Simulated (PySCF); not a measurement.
## AlNH₆: property calculation

The run: property calculation of AlNH₆, SMILES [NH3+][AlH3-]. Method and program: CAM-B3LYP/cc-pVTZ, RKS (PySCF 2.14.0).

The geometry comes from this level: PBE0-D4/def2-TZVP.

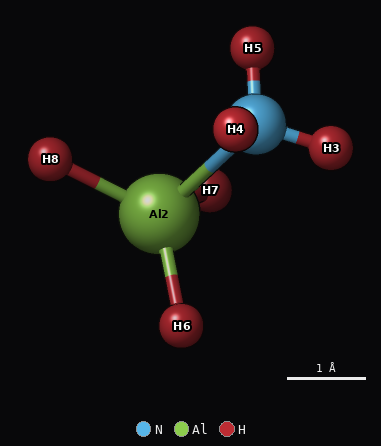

Fig. 1: The structure (ball-and-stick view, seen at a tilt; atoms are numbered from 1 in the order of the input). Sticks mark near contacts. Bond lengths as drawn: Al–H 1.60 Å, Al–N 2.06 Å and H–N 1.01 Å.

### The input (run.py)
```python
# [NH3+][AlH3-]
import numpy
from pyscf import gto, scf, dft, lo

mol = gto.M(
    atom='''
N     -0.285300    -0.098100    -0.947700
Al     0.332200     0.091100     1.009300
H      0.208600     0.552800    -1.549700
H     -1.278900     0.088700    -1.035500
H     -0.112600    -1.036000    -1.294800
H     -0.061100     1.625500     1.256600
H      1.886900    -0.253000     0.823700
H     -0.597500    -1.028100     1.682600
''',
    max_memory=40,
    verbose=3,
    basis='cc-pvtz',
)

mf = dft.RKS(mol)
mf.xc = 'cam-b3lyp'
mf.grids.level = 4
mf.conv_tol = 1e-08
mf.max_cycle = 60
mf.direct_scf_tol = 1e-13
mf.kernel()

e_tot = mf.e_tot
print('E(%s) = %.9f' % ('CAM-B3LYP', e_tot))
dip = mf.dip_moment()
pop, q = mf.mulliken_pop()
quad = mf.quad_moment()
occ = mf.mo_coeff[:, mf.mo_occ > 0]
iaos = lo.vec_lowdin(lo.iao.iao(mol, occ), mf.get_ovlp())
c = iaos.T @ mf.get_ovlp() @ occ
pop_iao, q_iao = scf.hf.mulliken_pop(lo.iao.reference_mol(mol), (c * mf.mo_occ[mf.mo_occ > 0]) @ c.T, numpy.eye(c.shape[0]), verbose=0)
print('IAO charges', numpy.round(q_iao, 4))
```

Run as:
```bash
OMP_NUM_THREADS=1 python run.py
```

### The program's output
```
converged SCF energy = -300.80803744529
E(CAM-B3LYP) = -300.808037445
Dipole moment(X, Y, Z, Debye): -1.64076, -0.50298, -5.20191
 ** Mulliken pop  **
pop of  0 N 1s            1.95264
pop of  0 N 2s            0.87511
pop of  0 N 3s            0.21809
pop of  0 N 4s            0.39200
pop of  0 N 2px           0.34354
pop of  0 N 2py           0.33821
pop of  0 N 2pz           0.39664
pop of  0 N 3px           0.54933
pop of  0 N 3py           0.53693
pop of  0 N 3pz           0.67318
pop of  0 N 4px           0.24532
pop of  0 N 4py           0.23108
pop of  0 N 4pz           0.38763
pop of  0 N 3dxy          0.00043
pop of  0 N 3dyz          0.00150
pop of  0 N 3dz^2         0.00043
pop of  0 N 3dxz          0.00059
pop of  0 N 3dx2-y2       0.00164
pop of  0 N 4dxy          0.00031
pop of  0 N 4dyz          0.00238
pop of  0 N 4dz^2         0.00136
pop of  0 N 4dxz          0.00140
pop of  0 N 4dx2-y2       0.00163
pop of  0 N 4f-3          0.00007
pop of  0 N 4f-2         -0.00010
pop of  0 N 4f-1          0.00001
pop of  0 N 4f+0          0.00014
pop of  0 N 4f+1          0.00007
pop of  0 N 4f+2         -0.00006
pop of  0 N 4f+3          0.00012
pop of  1 Al 1s           2.00260
pop of  1 Al 2s           1.88327
pop of  1 Al 3s           0.67285
pop of  1 Al 4s           0.20206
pop of  1 Al 5s           0.20557
pop of  1 Al 2px          1.75514
pop of  1 Al 2py          1.75536
pop of  1 Al 2pz          1.75298
pop of  1 Al 3px          0.44833
pop of  1 Al 3py          0.47138
pop of  1 Al 3pz          0.21794
pop of  1 Al 4px          0.26771
pop of  1 Al 4py          0.26818
pop of  1 Al 4pz          0.26299
pop of  1 Al 5px          0.17712
pop of  1 Al 5py          0.18944
pop of  1 Al 5pz          0.05434
pop of  1 Al 3dxy         0.03315
pop of  1 Al 3dyz         0.00897
pop of  1 Al 3dz^2        0.03284
pop of  1 Al 3dxz         0.01390
pop of  1 Al 3dx2-y2      0.04022
pop of  1 Al 4dxy         0.02817
pop of  1 Al 4dyz         0.01503
pop of  1 Al 4dz^2        0.04701
pop of  1 Al 4dxz         0.01931
pop of  1 Al 4dx2-y2      0.04166
pop of  1 Al 4f-3         0.00430
pop of  1 Al 4f-2         0.00453
pop of  1 Al 4f-1         0.00477
pop of  1 Al 4f+0         0.00956
pop of  1 Al 4f+1         0.00882
pop of  1 Al 4f+2         0.00128
pop of  1 Al 4f+3         0.00679
pop of  2 H 1s            0.26616
pop of  2 H 2s            0.43285
pop of  2 H 3s            0.06560
pop of  2 H 2px           0.00399
pop of  2 H 2py           0.00546
pop of  2 H 2pz           0.00593
pop of  2 H 3px           0.01236
pop of  2 H 3py           0.01193
pop of  2 H 3pz           0.02130
pop of  2 H 3dxy          0.00087
pop of  2 H 3dyz          0.00126
pop of  2 H 3dz^2         0.00123
pop of  2 H 3dxz          0.00081
pop of  2 H 3dx2-y2       0.00105
pop of  3 H 1s            0.26619
pop of  3 H 2s            0.43284
pop of  3 H 3s            0.06557
pop of  3 H 2px           0.01049
pop of  3 H 2py           0.00200
pop of  3 H 2pz           0.00289
pop of  3 H 3px           0.01298
pop of  3 H 3py           0.01344
pop of  3 H 3pz           0.01918
pop of  3 H 3dxy          0.00134
pop of  3 H 3dyz          0.00007
pop of  3 H 3dz^2         0.00047
pop of  3 H 3dxz          0.00189
pop of  3 H 3dx2-y2       0.00146
pop of  4 H 1s            0.26617
pop of  4 H 2s            0.43284
pop of  4 H 3s            0.06559
pop of  4 H 2px           0.00207
pop of  4 H 2py           0.00948
pop of  4 H 2pz           0.00383
pop of  4 H 3px           0.01368
pop of  4 H 3py           0.01146
pop of  4 H 3pz           0.02046
pop of  4 H 3dxy          0.00125
pop of  4 H 3dyz          0.00196
pop of  4 H 3dz^2         0.00060
pop of  4 H 3dxz          0.00013
pop of  4 H 3dx2-y2       0.00128
pop of  5 H 1s            0.24184
pop of  5 H 2s            0.51199
pop of  5 H 3s            0.38889
pop of  5 H 2px           0.00009
pop of  5 H 2py           0.00116
pop of  5 H 2pz           0.00006
pop of  5 H 3px           0.00138
pop of  5 H 3py           0.00260
pop of  5 H 3pz           0.00100
pop of  5 H 3dxy          0.00011
pop of  5 H 3dyz          0.00007
pop of  5 H 3dz^2         0.00006
pop of  5 H 3dxz          0.00000
pop of  5 H 3dx2-y2       0.00020
pop of  6 H 1s            0.24185
pop of  6 H 2s            0.51199
pop of  6 H 3s            0.38886
pop of  6 H 2px           0.00121
pop of  6 H 2py           0.00008
pop of  6 H 2pz           0.00004
pop of  6 H 3px           0.00278
pop of  6 H 3py           0.00148
pop of  6 H 3pz           0.00073
pop of  6 H 3dxy          0.00011
pop of  6 H 3dyz          0.00001
pop of  6 H 3dz^2         0.00006
pop of  6 H 3dxz          0.00006
pop of  6 H 3dx2-y2       0.00021
pop of  7 H 1s            0.24184
pop of  7 H 2s            0.51200
pop of  7 H 3s            0.38889
pop of  7 H 2px           0.00043
pop of  7 H 2py           0.00062
pop of  7 H 2pz           0.00026
pop of  7 H 3px           0.00160
pop of  7 H 3py           0.00195
pop of  7 H 3pz           0.00143
pop of  7 H 3dxy          0.00016
pop of  7 H 3dyz          0.00010
pop of  7 H 3dz^2         0.00004
pop of  7 H 3dxz          0.00006
pop of  7 H 3dx2-y2       0.00009
 ** Mulliken atomic charges  **
charge of    0N =     -0.15162
charge of    1Al =      0.09241
charge of    2H =      0.16921
charge of    3H =      0.16920
charge of    4H =      0.16920
charge of    5H =     -0.14947
charge of    6H =     -0.14945
charge of    7H =     -0.14948
Traceless quadrupole moment (Debye*A):

IAO charges [-0.6243  0.4586  0.2956  0.2956  0.2956 -0.2403 -0.2404 -0.2403]
```

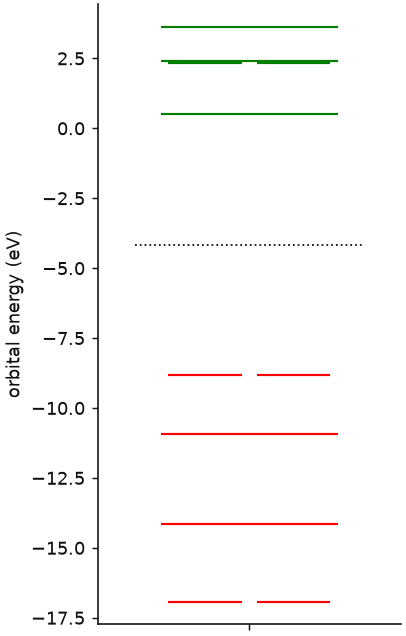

Fig. 2: Orbital energies near the frontier; the dotted line parts filled from empty levels, and levels within 0.02 eV of each other stand side by side. Highest filled −8.84 eV, lowest empty 0.52 eV, 9.36 eV apart.

### Results in brief

- outcome: converged
- total energy: −300.808037 hartree
- basis functions: 148
- HOMO: −8.84 eV
- LUMO: 0.52 eV
- dipole moment: 5.48 D
- hardware: 1 thread of Arm Neoverse V1, 24 GiB of memory available, shared host
- wall time: 48 s
- peak memory: 0.13 GiB
